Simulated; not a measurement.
# Molecular dynamics of C2H7NSi2 (part 3 of 3)

The same run, continued: C2H7NSi2; RHF/STO-3G. It belongs to a series of runs on one base structure; here: dynamics from the start.

Geometry of the input (Å):
```
N  -1.7526  1.3387  1.0798
C  -0.9263  0.2162  0.7842
C  -1.0508  -1.0566  0.5062
Si 0.6349  -0.5247  0.3439
Si 1.6682  -0.1736  -1.6185
H  -2.6357  1.0420  1.5200
H  -1.2841  1.9847  1.7300
H  -1.8325  -1.7928  0.4479
H  1.5328  -0.8009  1.4183
H  2.5678  0.9258  -1.5254
H  2.4235  -1.3187  -1.9993
H  0.7320  0.1045  -2.6531
```

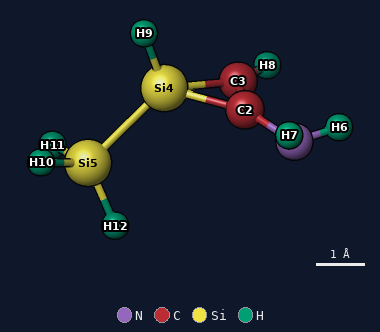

The geometry at step 144 of the log (ball-and-stick view, seen at a tilt; atoms are numbered from 1 in the order of the input).

Trajectory as extended XYZ, continued
```
12
Properties=species:S:1:pos:R:3:forces:R:3 step=52 time_fs=13.0 energy=-19149.50350 temperature=177.8
N    -1.7437    1.3401    1.0769   -0.0996   0.3484   0.3964
C    -0.8940    0.2177    0.7903    0.2074   1.4969   0.6846
C    -0.9846   -1.0541    0.5758   -1.8929  -1.7593  -0.6595
Si    0.6729   -0.5171    0.3240   -0.5926   0.0012   0.7262
Si    1.6295   -0.1789   -1.6327   -0.8246   0.0475  -1.1206
H    -2.6176    1.0756    1.5612    0.0561  -0.5227  -0.3871
H    -1.3162    2.0207    1.7303    0.4518  -0.2810  -0.4447
H    -1.8088   -1.7730    0.5013    0.8466   0.3776   0.2393
H     1.5395   -0.7714    1.4128    0.4563  -0.0107   0.1154
H     2.5918    0.7942   -1.3757    0.7560   0.7481  -0.1707
H     2.3093   -1.3283   -2.1394   -0.2328   0.0864  -0.0347
H     0.6598    0.3452   -2.5975    0.8682  -0.5325   0.6553
12
Properties=species:S:1:pos:R:3:forces:R:3 step=66 time_fs=16.5 energy=-19149.55122 temperature=206.0
N    -1.7334    1.3405    1.0766    0.1440  -0.0873  -0.1930
C    -0.8898    0.2248    0.7976    0.6587  -0.0653   0.1123
C    -0.9744   -1.0629    0.5798    0.4247   1.3780  -0.0602
Si    0.6799   -0.5124    0.3258   -0.2301   0.0334   1.1058
Si    1.6250   -0.1854   -1.6353   -0.2921   1.2421  -0.5500
H    -2.6139    1.0621    1.5298   -0.0262  -0.1691   0.0076
H    -1.2662    2.0078    1.7008    0.0779   0.1311   0.0638
H    -1.7624   -1.7374    0.5356   -1.2485  -1.5813   0.0001
H     1.6421   -0.7488    1.3712   -0.2943   0.0750  -0.2183
H     2.5960    0.8285   -1.4368    0.4676  -0.1456  -0.0682
H     2.2072   -1.3554   -2.1581    0.2366  -0.3062  -0.2779
H     0.7120    0.4127   -2.5648    0.0817  -0.5048   0.0781
12
Properties=species:S:1:pos:R:3:forces:R:3 step=79 time_fs=19.8 energy=-19149.42585 temperature=130.3
N    -1.7231    1.3369    1.0740    0.6344   0.0590  -0.4089
C    -0.8852    0.2306    0.8070    1.1559  -1.1967  -0.5096
C    -0.9615   -1.0636    0.5819   -2.3728  -0.9332   0.2122
Si    0.6896   -0.5091    0.3296    0.2027   0.2900   1.0737
Si    1.6234   -0.1858   -1.6386    1.6114   0.6041  -0.0518
H    -2.5976    1.0288    1.5055   -0.2775   0.2051   0.4681
H    -1.2086    1.9913    1.6774   -0.5679   0.2219   0.2508
H    -1.8008   -1.8101    0.5649    1.6532   1.1065   0.0254
H     1.7308   -0.7081    1.3238   -0.7797   0.0373  -0.2144
H     2.6419    0.8417   -1.5018   -0.1325  -0.9961   0.0489
H     2.1415   -1.4035   -2.1994    0.0057   0.4599   0.0948
H     0.7690    0.4327   -2.5297   -1.1328   0.1422  -0.9890
12
Properties=species:S:1:pos:R:3:forces:R:3 step=92 time_fs=23.0 energy=-19149.52565 temperature=213.3
N    -1.7095    1.3271    1.0707   -0.1326   0.3395   0.3966
C    -0.8714    0.2224    0.8148    0.8865  -1.1415  -0.5325
C    -0.9632   -1.0701    0.5846    0.4192   0.7963   0.4503
Si    0.6999   -0.5046    0.3374   -0.6712   0.3075  -0.2125
Si    1.6277   -0.1781   -1.6448   -0.0807  -0.1200  -1.3052
H    -2.5965    1.0205    1.5156    0.4440   0.3836   0.0369
H    -1.2074    1.9966    1.6829   -0.6456  -0.1148  -0.0793
H    -1.7301   -1.8062    0.6161   -0.3568  -0.5101  -0.1086
H     1.7623   -0.6640    1.2521   -0.0849  -0.1802   0.8152
H     2.6757    0.7735   -1.5435    0.4456  -0.2713   0.1483
H     2.0770   -1.4244   -2.2399   -0.0152   0.7769   0.3624
H     0.7473    0.4477   -2.5735   -0.2084  -0.2658   0.0285
12
Properties=species:S:1:pos:R:3:forces:R:3 step=105 time_fs=26.2 energy=-19149.53425 temperature=204.7
N    -1.6941    1.3189    1.0703    0.1277   0.7577   0.4495
C    -0.8523    0.2062    0.8195   -0.0035   0.3423  -0.0492
C    -0.9645   -1.0754    0.5936    0.9200  -0.3133   0.5215
Si    0.7092   -0.4985    0.3443   -0.3067  -0.0201  -0.7115
Si    1.6307   -0.1692   -1.6581   -1.5748   0.7309  -1.0066
H    -2.5656    1.0470    1.5346   -0.3457  -0.2940   0.0459
H    -1.2494    2.0155    1.6955    0.0583  -0.2602  -0.3674
H    -1.6991   -1.8504    0.6903   -0.2084  -0.0535  -0.2479
H     1.7919   -0.6354    1.2420   -0.1859  -0.1868   0.8488
H     2.7352    0.6965   -1.5525    0.5017   0.1648   0.0321
H     2.0116   -1.3805   -2.2522    0.4484  -0.5696  -0.1759
H     0.6995    0.4370   -2.5995    0.5690  -0.2982   0.6606
12
Properties=species:S:1:pos:R:3:forces:R:3 step=118 time_fs=29.5 energy=-19149.51575 temperature=172.0
N    -1.6831    1.3149    1.0750   -1.0077  -0.2687   0.1860
C    -0.8342    0.1964    0.8196   -0.8118   1.2145   0.3488
C    -0.9573   -1.0832    0.6031    0.2803  -1.4399   0.6226
Si    0.7179   -0.4943    0.3499    0.6982  -0.3728  -0.4501
Si    1.6278   -0.1593   -1.6776    0.7324  -0.2032   0.1992
H    -2.5569    1.0390    1.5571    0.1535  -0.2819  -0.3899
H    -1.2860    2.0274    1.6866    0.8668   0.2777   0.1113
H    -1.7011   -1.8886    0.7309    0.6874   1.0151  -0.4297
H     1.7942   -0.6288    1.3028   -0.7228  -0.0811   0.0981
H     2.8286    0.6509   -1.5622   -0.7862  -0.3329  -0.1551
H     2.0084   -1.3937   -2.2790    0.1101  -0.0190   0.1276
H     0.7028    0.4079   -2.5733   -0.2003   0.4920  -0.2689
12
Properties=species:S:1:pos:R:3:forces:R:3 step=131 time_fs=32.8 energy=-19149.51426 temperature=167.8
N    -1.6819    1.3098    1.0781    0.1877   0.2274   0.1996
C    -0.8193    0.1962    0.8192   -1.3582   0.5733   0.3284
C    -0.9432   -1.0958    0.6179    2.5457   1.9372   0.2213
Si    0.7287   -0.4899    0.3538    0.4763  -0.5505  -0.5726
Si    1.6248   -0.1500   -1.6977    1.3160  -1.4484   0.3207
H    -2.5506    1.0165    1.5432   -0.0666  -0.1288   0.0199
H    -1.2581    2.0477    1.6732    0.0822  -0.5383  -0.3494
H    -1.6514   -1.8458    0.7336   -1.4118  -1.3377  -0.0632
H     1.7386   -0.6388    1.3650   -0.3289  -0.0285  -0.0716
H     2.8710    0.5841   -1.5836   -0.8813  -0.0059  -0.1583
H     2.0275   -1.4187   -2.2966   -0.3980   0.7783   0.4396
H     0.6959    0.4287   -2.5799   -0.1629   0.5218  -0.3145
12
Properties=species:S:1:pos:R:3:forces:R:3 step=144 time_fs=36.0 energy=-19149.56000 temperature=170.8
N    -1.6788    1.3068    1.0840    0.3879  -0.3297  -0.6015
C    -0.8138    0.2039    0.8190   -1.2350  -0.3206   0.1564
C    -0.9175   -1.0964    0.6405    0.2949   0.2457   0.1654
Si    0.7414   -0.4870    0.3574   -0.1930  -0.2696  -0.9851
Si    1.6246   -0.1472   -1.7140   -0.7604  -0.5748   0.3179
H    -2.5465    1.0017    1.5366   -0.0604   0.1307   0.3103
H    -1.2082    2.0251    1.6414   -0.1516   0.1359   0.2982
H    -1.6624   -1.8919    0.7214    0.4745   0.6730  -0.1800
H     1.6600   -0.6388    1.4160    0.5263  -0.0470   0.2344
H     2.8498    0.5221   -1.6046    0.3874   0.8530   0.0010
H     2.0163   -1.3775   -2.2893   -0.2268  -0.3948  -0.1743
H     0.6919    0.4946   -2.6131    0.5561  -0.1017   0.4575
12
Properties=species:S:1:pos:R:3:forces:R:3 step=157 time_fs=39.2 energy=-19149.55056 temperature=209.5
N    -1.6682    1.3002    1.0904   -0.5086  -0.1344  -0.4347
C    -0.8163    0.2096    0.8206   -0.2619  -1.2828   0.0191
C    -0.8940   -1.0953    0.6661   -0.3388   0.0580  -0.3066
Si    0.7538   -0.4880    0.3571   -0.3679   0.0131  -0.3490
Si    1.6209   -0.1457   -1.7277   -0.0946   0.1549   0.6998
H    -2.5402    1.0064    1.5606    0.3461   0.2354   0.0681
H    -1.1797    2.0061    1.6362   -0.0717   0.5039   0.4979
H    -1.6412   -1.8986    0.6955    0.6217   0.8165   0.0189
H     1.6186   -0.6597    1.4762    0.5238   0.0876  -0.2885
H     2.8561    0.5422   -1.6274    0.0364   0.3700   0.0349
H     1.9755   -1.3797   -2.2936   -0.0886  -0.6104  -0.3688
H     0.7467    0.5563   -2.6287    0.2041  -0.2117   0.4089
12
Properties=species:S:1:pos:R:3:forces:R:3 step=171 time_fs=42.8 energy=-19149.46269 temperature=172.2
N    -1.6571    1.2858    1.0939    0.0277   1.6325   0.2840
C    -0.8199    0.2019    0.8171    0.8772  -0.6648   0.2740
C    -0.8693   -1.0919    0.6944    0.6453   0.3683  -0.9762
Si    0.7651   -0.4938    0.3509   -0.2238   0.3555   0.2754
Si    1.6163   -0.1418   -1.7398    1.6389  -0.6067   0.8912
H    -2.5030    1.0231    1.5985   -0.4952  -0.3490   0.1882
H    -1.1698    1.9910    1.6766   -0.2110  -0.2012  -0.3615
H    -1.5755   -1.8646    0.6556   -1.0104  -0.9777   0.2633
H     1.6223   -0.6655    1.4995    0.2973   0.1921  -0.7649
H     2.8663    0.5947   -1.6426   -0.6590  -0.5303   0.0427
H     1.9169   -1.4240   -2.3374   -0.1820   0.6234   0.1158
H     0.8247    0.6180   -2.6131   -0.7050   0.1579  -0.2321
12
Properties=species:S:1:pos:R:3:forces:R:3 step=184 time_fs=46.0 energy=-19149.40558 temperature=163.1
N    -1.6441    1.2812    1.0932   -2.0174   0.5405   0.8981
C    -0.8135    0.1864    0.8147    1.1505   1.7207   0.6928
C    -0.8394   -1.0852    0.7156   -1.5634  -3.7969  -1.4193
Si    0.7737   -0.4962    0.3454    0.0271   0.7498  -0.6180
Si    1.6160   -0.1371   -1.7496    0.0574  -0.3736   0.4736
H    -2.4915    1.0026    1.6529    0.8112   0.0123  -0.8704
H    -1.1660    1.9577    1.6938    0.4383   0.3897  -0.0074
H    -1.5664   -1.8995    0.6447    0.4557   0.6591   0.5317
H     1.6546   -0.6386    1.4422    0.6672   0.0772  -0.0451
H     2.8197    0.6044   -1.6421    0.3792  -0.2313   0.1012
H     1.8611   -1.4069   -2.3838    0.0313   0.5150   0.0912
H     0.8325    0.6794   -2.6132   -0.4371  -0.2624   0.1716
12
Properties=species:S:1:pos:R:3:forces:R:3 step=197 time_fs=49.2 energy=-19149.51307 temperature=258.0
N    -1.6465    1.2858    1.0949    0.4829   0.3251  -0.0434
C    -0.7966    0.1834    0.8177    0.8472   0.7152   0.3561
C    -0.8164   -1.1061    0.7203   -0.6756  -1.1614  -0.8948
Si    0.7829   -0.4945    0.3378    0.6272   0.6522  -0.5589
Si    1.6132   -0.1339   -1.7592   -1.1363   0.7893   0.6253
H    -2.4300    0.9574    1.6571   -0.7731  -0.0815   0.3711
H    -1.1205    1.9464    1.6899   -0.2133   0.1647  -0.1248
H    -1.5295   -1.8957    0.6857   -0.3986  -0.3924   0.3768
H     1.7511   -0.6180    1.3828    0.1088   0.0788  -0.2158
H     2.8089    0.5893   -1.6276    0.7527   0.0009  -0.0023
H     1.8105   -1.3545   -2.4143    0.3378  -0.5919  -0.4132
H     0.7947    0.6998   -2.6086    0.0404  -0.4989   0.5239
12
Properties=species:S:1:pos:R:3:forces:R:3 step=210 time_fs=52.5 energy=-19149.55940 temperature=331.5
N    -1.6507    1.2949    1.1000    0.4954  -1.2614  -0.2249
C    -0.7695    0.1878    0.8223   -0.1369  -1.2715   0.0644
C    -0.7990   -1.1367    0.7197   -0.3225   1.6337  -0.1722
Si    0.7943   -0.4879    0.3282    0.9652   0.1634  -0.7557
Si    1.6082   -0.1281   -1.7687    0.1082   0.2113   0.8899
H    -2.4240    0.9032    1.6695    0.0661   0.6941   0.1593
H    -1.0952    1.9521    1.6667   -0.5214   0.3196   0.3420
H    -1.5269   -1.9211    0.7747   -0.1110  -0.1695   0.1298
H     1.8591   -0.6030    1.2870   -0.3251   0.0641  -0.0492
H     2.8613    0.5683   -1.6195   -0.3763  -0.3273  -0.2690
H     1.7946   -1.3388   -2.4779    0.2275  -0.1965  -0.0959
H     0.7332    0.6730   -2.5466   -0.0692   0.1399  -0.0186
12
Properties=species:S:1:pos:R:3:forces:R:3 step=223 time_fs=55.8 energy=-19149.45249 temperature=244.9
N    -1.6535    1.2966    1.1054    0.9273  -1.4179  -0.0382
C    -0.7446    0.1836    0.8275   -1.1647  -1.1125   0.2642
C    -0.7868   -1.1506    0.7175   -0.8072   1.4223   0.5344
Si    0.8091   -0.4772    0.3139    0.6290  -0.3331  -1.1793
Si    1.6033   -0.1199   -1.7743    0.8141  -1.1766   0.3958
H    -2.4142    0.9162    1.7023    0.1477   0.4733  -0.0053
H    -1.1216    1.9881    1.6651   -0.4026  -0.0124   0.0547
H    -1.5377   -1.9510    0.8791    1.0160   0.9772  -0.3530
H     1.9250   -0.5911    1.1823   -0.1125   0.0127   0.6047
H     2.8956    0.5249   -1.6420   -0.7661  -0.1314  -0.2992
H     1.7988   -1.3341   -2.5476   -0.0683   0.6270   0.5341
H     0.6710    0.6517   -2.4755   -0.2127   0.6715  -0.5128
```

Key numbers

```json
{"quantity": "outcome", "value": "finished"}
{"quantity": "mean temperature over the second half", "value": "205 K"}
{"quantity": "trajectory", "value": "223 steps, 55.75 fs"}
{"quantity": "ensemble", "value": "nvt_langevin"}
{"quantity": "temperature in the input", "value": "300.0 K"}
{"quantity": "time step", "value": "0.25 fs"}
{"quantity": "potential energy (last step)", "value": "−19149.4525 eV"}
{"quantity": "mean-field energy (last step)", "value": "−19149.4525 eV"}
{"quantity": "largest force (length of the vector) (last step)", "value": "1.720 eV/Å"}
{"quantity": "hardware", "value": "1 thread of Intel Xeon @ 2.50GHz (Skylake/Cascade Lake), 189 GiB of memory available, shared host"}
{"quantity": "wall time", "value": "9.4 min"}
{"quantity": "peak memory", "value": "0.097 GiB"}
```

Remarks

So short a trajectory is not equilibrated. The logged temperature at the start can lie below the typed one, since it is counted over all degrees of freedom. The mean temperature stays far from the 300 K of the thermostat over the second half: the run isn't equilibrated.
